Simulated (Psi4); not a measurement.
# Run report: CH5FSSi, single-point calculation

CH5FSSi, computed with MP2/def2-SVPD, RHF (Psi4 1.11).

The geometry comes from this level: PBE0-D4/def2-TZVP.

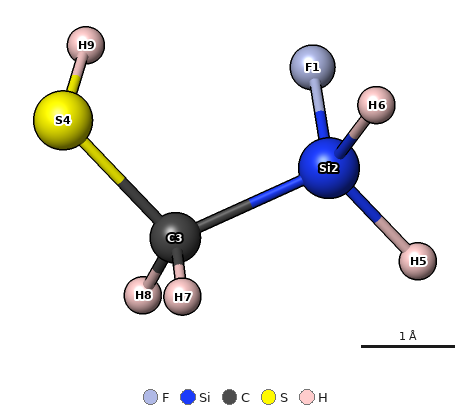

Fig. 1: The structure as given in the input (ball-and-stick view, seen at a tilt; atoms are numbered from 1 in the order of the input). Bond lengths as drawn: C–H 1.09 Å, C–S 1.81 Å, C–Si 1.86 Å, F–Si 1.60 Å, H–S 1.34 Å and H–Si 1.48 to 1.49 Å.

Input file (job.dat)
```
memory 1600 MB

molecule {
  0 1
  F     -1.203900     1.022400    -1.148300
  Si     0.301800     0.797000    -0.644100
  C      0.354600    -0.800100     0.313200
  S     -0.845400    -0.782700     1.674000
  H      1.162300     0.735300    -1.853000
  H      0.674300     1.938000     0.222400
  H      1.336700    -0.892800     0.786300
  H      0.215400    -1.677900    -0.321900
  H     -1.907300    -0.385700     0.954300
  symmetry c1
}

set basis def2-SVPD
set scf_type df
set num_frozen_docc 12
set guess modhuckel

result, w = energy("mp2", return_wfn=True)
print_variables()
```

Hardware: 1 thread of Intel Xeon (Granite Rapids), 16 GiB of memory available, shared host.

Launch command:
```bash
psi4 -n 1 job.dat job.out
```

Log
```
Psi4 1.11 release

   => Loading Basis Set <=

    Name: DEF2-SVPD
    Role: ORBITAL
    Keyword: BASIS

         ---------------------------------------------------------
                                   SCF
                              RHF Reference
                        1 Threads,   1525 MiB Core
         ---------------------------------------------------------

  ==> Geometry <==

    Molecular point group: c1
    Full point group: C1

    Geometry (in Angstrom), charge = 0, multiplicity = 1:

       Center              X                  Y                   Z               Mass
    ------------   -----------------  -----------------  -----------------  -----------------
         F           -0.831871345736     0.951447099126    -1.327807322548    18.998403162730
         SI           0.673828654264     0.726047099126    -0.823607322548    27.976926534650
         C            0.726628654264    -0.871052900874     0.133692677452    12.000000000000
         S           -0.473371345736    -0.853652900874     1.494492677452    31.972071174400
         H            1.534328654264     0.664347099126    -2.032507322548     1.007825032230
         H            1.046328654264     1.867047099126     0.042892677452     1.007825032230
         H            1.708728654264    -0.963752900874     0.606792677452     1.007825032230
         H            0.587428654264    -1.748852900874    -0.501407322548     1.007825032230
         H           -1.535271345736    -0.456652900874     0.774792677452     1.007825032230

  Running in c1 symmetry.

  Rotational constants: A =      0.29011  B =      0.08305  C =      0.07025 [cm^-1]
  Rotational constants: A =   8697.31332  B =   2489.74508  C =   2106.19050 [MHz]
  Nuclear repulsion =  221.279946315501661

  Charge       = 0
  Multiplicity = 1
  Electrons    = 50
  Nalpha       = 25
  Nbeta        = 25

  ==> Algorithm <==

  SCF Algorithm Type is DF.
  DIIS enabled.
  MOM disabled.
  Fractional occupation disabled.
  Guess Type is MODHUCKEL.
  Energy threshold   = 1.00e-08
  Density threshold  = 1.00e-08
  Integral threshold = 1.00e-12

  ==> Primary Basis <==

  Basis Set: DEF2-SVPD
    Blend: DEF2-SVPD
    Number of shells: 58
    Number of basis functions: 134
    Number of Cartesian functions: 142
    Spherical Harmonics?: true
    Max angular momentum: 2

   => Loading Basis Set <=

    Name: (DEF2-SVPD AUX)
    Role: JKFIT
    Keyword: DF_BASIS_SCF

  ==> Integral Setup <==

  DFHelper Memory: AOs need 0.071 GiB; user supplied 1.118 GiB.
  SCF_SUBTYPE=INCORE selected. In-core MEM_DF algorithm will be used.
  Using in-core AOs.

  ==> MemDFJK: Density-Fitted J/K Matrices <==

    J tasked:                   Yes
    K tasked:                   Yes
    wK tasked:                   No
    Memory [MiB]:              1144
    Algorithm:                 Core
    Schwarz Cutoff:           1E-12
    Mask sparsity (%):       1.0916
    Fitting Condition:        1E-10

   => Auxiliary Basis Set <=

  Basis Set: (DEF2-SVPD AUX)
    Blend: DEF2-UNIVERSAL-JKFIT
    Number of shells: 156
    Number of basis functions: 498
    Number of Cartesian functions: 592
    Spherical Harmonics?: true
    Max angular momentum: 4

  Minimum eigenvalue in the overlap matrix is 3.2385234634E-04.
  Reciprocal condition number of the overlap matrix is 3.4500518096E-05.
    Using symmetric orthogonalization.

  ==> Pre-Iterations <==

   -------------------------------------------------------
    Irrep   Nso     Nmo     Nalpha   Nbeta   Ndocc  Nsocc
   -------------------------------------------------------
     A        134     134      25      25      25       0
   -------------------------------------------------------
    Total     134     134      25      25      25       0
   -------------------------------------------------------

  ==> Iterations <==

                           Total Energy        Delta E     RMS |[F,P]|

   @DF-RHF iter   1:  -825.37741091986720   -8.25377e+02   1.32783e-02 ADIIS/DIIS
   @DF-RHF iter   2:  -826.30053215404416   -9.23121e-01   3.71634e-03 ADIIS/DIIS
   @DF-RHF iter   3:  -826.40639792429374   -1.05866e-01   1.52996e-03 ADIIS/DIIS
   @DF-RHF iter   4:  -826.42822392387041   -2.18260e-02   2.28698e-04 ADIIS/DIIS
   @DF-RHF iter   5:  -826.42902862768892   -8.04704e-04   7.66806e-05 DIIS
   @DF-RHF iter   6:  -826.42911573816377   -8.71105e-05   2.21695e-05 DIIS
   @DF-RHF iter   7:  -826.42912521960216   -9.48144e-06   6.52856e-06 DIIS
   @DF-RHF iter   8:  -826.42912634250774   -1.12291e-06   1.46395e-06 DIIS
   @DF-RHF iter   9:  -826.42912641370617   -7.11984e-08   3.97525e-07 DIIS
   @DF-RHF iter  10:  -826.42912641875080   -5.04463e-09   8.54219e-08 DIIS
   @DF-RHF iter  11:  -826.42912641898090   -2.30102e-10   2.32292e-08 DIIS
   @DF-RHF iter  12:  -826.42912641899568   -1.47793e-11   7.21393e-09 DIIS
  Energy and wave function converged.

  ==> Post-Iterations <==

    Orbital Energies [Eh]
    ---------------------

    Doubly Occupied:

       1A    -91.937889     2A    -68.814798     3A    -26.290950
       4A    -11.265976     5A     -8.968924     6A     -6.656984
       7A     -6.655771     8A     -6.653639     9A     -6.176183
      10A     -4.288396    11A     -4.286396    12A     -4.286266
      13A     -1.568143    14A     -1.047519    15A     -0.874551
      16A     -0.767807    17A     -0.680139    18A     -0.677336
      19A     -0.637818    20A     -0.615127    21A     -0.544523
      22A     -0.531493    23A     -0.487213    24A     -0.449948
      25A     -0.361878

    Virtual:

      26A      0.084980    27A      0.087253    28A      0.105452
      29A      0.110091    30A      0.121092    31A      0.124916
      32A      0.143931    33A      0.171881    34A      0.181697
      35A      0.191252    36A      0.196031    37A      0.207014
      38A      0.217892    39A      0.232659    40A      0.242625
      41A      0.266080    42A      0.274923    43A      0.278165
      44A      0.300291    45A      0.314764    46A      0.317167
      47A      0.336697    48A      0.353954    49A      0.365725
      50A      0.371053    51A      0.388956    52A      0.396551
      53A      0.405364    54A      0.412921    55A      0.431251
      56A      0.443186    57A      0.450830    58A      0.462596
      59A      0.472170    60A      0.477116    61A      0.480975
      62A      0.483903    63A      0.499646    64A      0.509679
      65A      0.523866    66A      0.532394    67A      0.536434
      68A      0.566928    69A      0.576184    70A      0.588780
      71A      0.610739    72A      0.626058    73A      0.630267
      74A      0.648838    75A      0.777518    76A      0.800894
      77A      0.829813    78A      0.838904    79A      0.859080
      80A      0.878671    81A      0.923280    82A      0.930931
      83A      0.945393    84A      0.988523    85A      1.028400
      86A      1.044156    87A      1.067330    88A      1.077380
      89A      1.086394    90A      1.118457    91A      1.127919
      92A      1.155266    93A      1.166808    94A      1.192534
      95A      1.207053    96A      1.256468    97A      1.298367
      98A      1.305691    99A      1.345449   100A      1.353572
     101A      1.408480   102A      1.432213   103A      1.498380
     104A      1.579766   105A      1.601504   106A      1.781268
     107A      1.829822   108A      1.867246   109A      1.895313
     110A      1.982057   111A      1.987752   112A      2.020249
     113A      2.066795   114A      2.104179   115A      2.146847
     116A      2.164585   117A      2.173009   118A      2.272604
     119A      2.324621   120A      2.365756   121A      2.416195
     122A      2.499667   123A      2.571751   124A      2.598447
     125A      2.619418   126A      2.651557   127A      2.767974
     128A      3.217563   129A      3.413389   130A      3.750099
     131A      3.766074   132A      3.778625   133A      3.804547
     134A      3.989257

    Final Occupation by Irrep:
              A
    DOCC [    25 ]
    NA   [    25 ]
    NB   [    25 ]

  @DF-RHF Final Energy:  -826.42912641899568

   => Energetics <=

    Nuclear Repulsion Energy =            221.2799463155016610
    One-Electron Energy =               -1584.3668086794200462
    Two-Electron Energy =                 536.6577359449228197
    Total Energy =                       -826.4291264189956792

Computation Completed

Properties will be evaluated at   0.000000,   0.000000,   0.000000 [a0]

Properties computed using the SCF density matrix

 Multipole Moments:

 ------------------------------------------------------------------------------------
     Multipole            Electronic (a.u.)      Nuclear  (a.u.)        Total (a.u.)
 ------------------------------------------------------------------------------------

 L = 1.  Multiply by 2.5417464519 to convert [e a0] to [Debye]
 Dipole X            :         -3.2410568            3.9195428            0.6784860
 Dipole Y            :          1.3295812           -1.5022284           -0.1726472
 Dipole Z            :         -0.5091164            0.2340121           -0.2751043
 Magnitude           :                                                    0.7522185

 ------------------------------------------------------------------------------------

	total time  =          2 seconds =       0.03 minutes

  //>>>>>>>>>>>>>>>>>>>>>>>>>>>>>>>>>>>//
  //               DFMP2               //
  //<<<<<<<<<<<<<<<<<<<<<<<<<<<<<<<<<<<//

   => Loading Basis Set <=

    Name: (DEF2-SVPD AUX)
    Role: RIFIT
    Keyword: DF_BASIS_MP2

	 --------------------------------------------------------
	                          DF-MP2
	      2nd-Order Density-Fitted Moller-Plesset Theory
	              RMP2 Wavefunction,   1 Threads

	 --------------------------------------------------------

   => Auxiliary Basis Set <=

  Basis Set: (DEF2-SVPD AUX)
    Blend: DEF2-SVPD-RI
    Number of shells: 133
    Number of basis functions: 399
    Number of Cartesian functions: 461
    Spherical Harmonics?: true
    Max angular momentum: 3

	 --------------------------------------------------------
	                 NBF =   134, NAUX =   399
	 --------------------------------------------------------
	   CLASS    FOCC     OCC    AOCC    AVIR     VIR    FVIR
	   PAIRS      12      25      13     109     109       0
	 --------------------------------------------------------

	-----------------------------------------------------------
	 ==================> DF-MP2 Energies <====================
	-----------------------------------------------------------
	 Reference Energy          =    -826.4291264189956792 [Eh]
	 Singles Energy            =      -0.0000000000000000 [Eh]
	 Same-Spin Energy          =      -0.1422625381832305 [Eh]
	 Opposite-Spin Energy      =      -0.4490081450588679 [Eh]
	 Correlation Energy        =      -0.5912706832420984 [Eh]
	 Total Energy              =    -827.0203971022377800 [Eh]
	-----------------------------------------------------------
	 ================> DF-SCS-MP2 Energies <==================
	-----------------------------------------------------------
	 SCS Same-Spin Scale       =       0.3333333333333333 [-]
	 SCS Opposite-Spin Scale   =       1.2000000000000000 [-]
	 SCS Same-Spin Energy      =      -0.0474208460610768 [Eh]
	 SCS Opposite-Spin Energy  =      -0.5388097740706415 [Eh]
	 SCS Correlation Energy    =      -0.5862306201317183 [Eh]
	 SCS Total Energy          =    -827.0153570391273661 [Eh]
	-----------------------------------------------------------

	total time  =          0 seconds =       0.00 minutes

  Variable Map:
  ----------------------------------------------------------------------------
  "CURRENT CORRELATION ENERGY"           =>      -0.591270683242
  "CURRENT ENERGY"                       =>    -827.020397102238
  "CURRENT REFERENCE ENERGY"             =>    -826.429126418996
  "CUSTOM SCS-MP2 CORRELATION ENERGY"    =>      -0.586230620132
  "CUSTOM SCS-MP2 TOTAL ENERGY"          =>    -827.015357039127
  "DD SOLVATION ENERGY"                  =>       0.000000000000
  "HF KINETIC ENERGY"                    =>     825.616208046084
  "HF POTENTIAL ENERGY"                  =>   -1652.045334465080
  "HF TOTAL ENERGY"                      =>    -826.429126418996
  "HF VIRIAL RATIO"                      =>       2.000984620172
  "MP2 CORRELATION ENERGY"               =>      -0.591270683242
  "MP2 DOUBLES ENERGY"                   =>      -0.591270683242
  "MP2 OPPOSITE-SPIN CORRELATION ENERGY" =>      -0.449008145059
  "MP2 SAME-SPIN CORRELATION ENERGY"     =>      -0.142262538183
  "MP2 SINGLES ENERGY"                   =>      -0.000000000000
  "MP2 TOTAL ENERGY"                     =>    -827.020397102238
  "NUCLEAR REPULSION ENERGY"             =>     221.279946315502
  "ONE-ELECTRON ENERGY"                  =>   -1584.366808679420
  "PCM POLARIZATION ENERGY"              =>       0.000000000000
  "PE ENERGY"                            =>       0.000000000000
  "SCF ITERATION ENERGY"                 =>    -826.429126418996
  "SCF ITERATIONS"                       =>      12.000000000000
  "SCF TOTAL ENERGY"                     =>    -826.429126418996
  "SCS-MP2 CORRELATION ENERGY"           =>      -0.586230620132
  "SCS-MP2 TOTAL ENERGY"                 =>    -827.015357039127
  "TWO-ELECTRON ENERGY"                  =>     536.657735944923

  Array Variable Map:
  ----------------------------------------------------------------------------
  "CURRENT DIPOLE"                       =>       0.678485988394 ... -0.275104291783 1 by 3
  "SCF DIPOLE"                           =>       0.678485988394 ... -0.275104291783 1 by 3
  "SCF TOTAL ENERGIES"                   =>    -825.377410919867 ... -826.429126418996 1 by 12

    Psi4 run time: 0:00:02.03
```

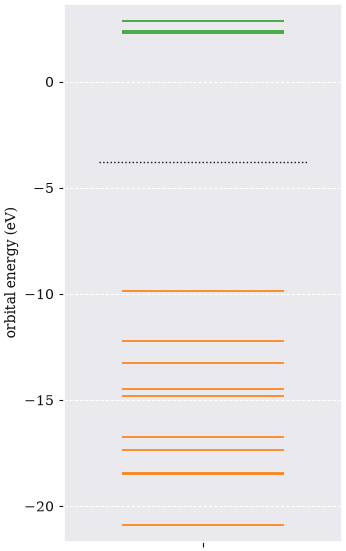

Fig. 2: Orbital energies near the frontier (SCF reference); the dotted line parts filled from empty levels, and levels within 0.02 eV of each other stand side by side. Highest filled −9.85 eV, lowest empty 2.31 eV, 12.16 eV apart.

Results in brief

```tsv
quantity	value
outcome	converged
total energy	−827.020397 hartree
SCF energy	−826.429126 hartree
MP2 energy	−827.020397 hartree
correlation energy	−0.591271 hartree
basis functions	134
HOMO of the SCF reference	−9.85 eV
LUMO of the SCF reference	2.31 eV
wall time	3 s
peak memory	0.25 GiB
```
